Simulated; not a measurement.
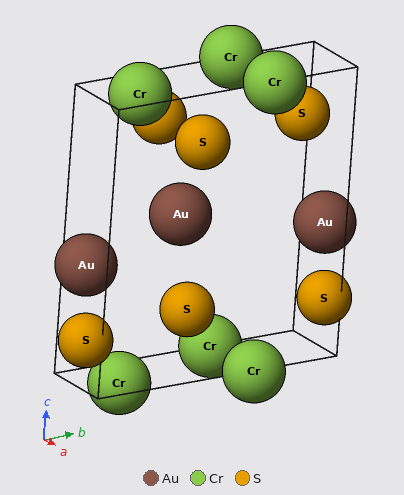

The image is a spheres-only drawing of a crystal, viewed slightly off an axis. Lines trace the edges of the cell (the run's own, in a reduced setting).

```cif
data_structure
_symmetry_space_group_name_H-M 'P 1'
_symmetry_Int_Tables_number 1
_cell_length_a 3.5667
_cell_length_b 6.0073
_cell_length_c 7.5233
_cell_angle_alpha 83.152
_cell_angle_beta 76.820
_cell_angle_gamma 89.742
_cell_volume 155.79
loop_
_atom_site_label
_atom_site_type_symbol
_atom_site_fract_x
_atom_site_fract_y
_atom_site_fract_z
_atom_site_occupancy
Au1 Au 0.24688 0.43882 0.50740 1
Au2 Au 0.77503 0.95153 0.45062 1
Cr1 Cr 0.49182 0.18326 0.98300 1
Cr2 Cr 0.00296 0.65257 0.99858 1
S1 S 0.40198 0.46634 0.18732 1
S2 S 0.85581 0.95708 0.19581 1
S3 S 0.06910 0.35168 0.84221 1
S4 S 0.56622 0.86266 0.82221 1
```

Run with DFT, PAW plane waves, r2SCAN+U and these settings: a 500 eV plane-wave basis, k-points about 0.36 Å⁻¹ apart, Fermi-Dirac smearing of 0.1 eV, U_eff = 2.30 eV on Cr d, collinear spins.

Question: What does the calculation find for the magnetism?

Answer: In the lowest state found: ferromagnetic (within this cell). Site moments: 2 Cr +2.8 μB. The net spin moment of the whole cell is 6.0 μB, including what lies between the atoms and on sites without an arrow.

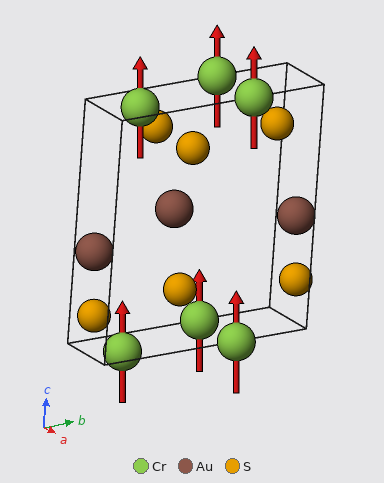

Arrows are the site magnetic moments above 0.25 μB (those induced on non-metal atoms are left out); longer means larger, and red and blue are up and down (without spin-orbit coupling the axis itself is arbitrary).

The structure is a known structure type with the cell strained and the atoms shaken on purpose; no relaxation was done. The program was used for an electronic-structure calculation on it.

At this level of theory the cell isn't at rest (compressed, at 8 GPa and forces up to 13.6 eV/Å), so its distances can differ from those at equilibrium, the more so the softer the solid, and its magnetic state may change on relaxation.

Cost: the run behind this (8 atoms in its input) needed 2.7 min (wall time) on one thread (processor not recorded). The program was a development build.
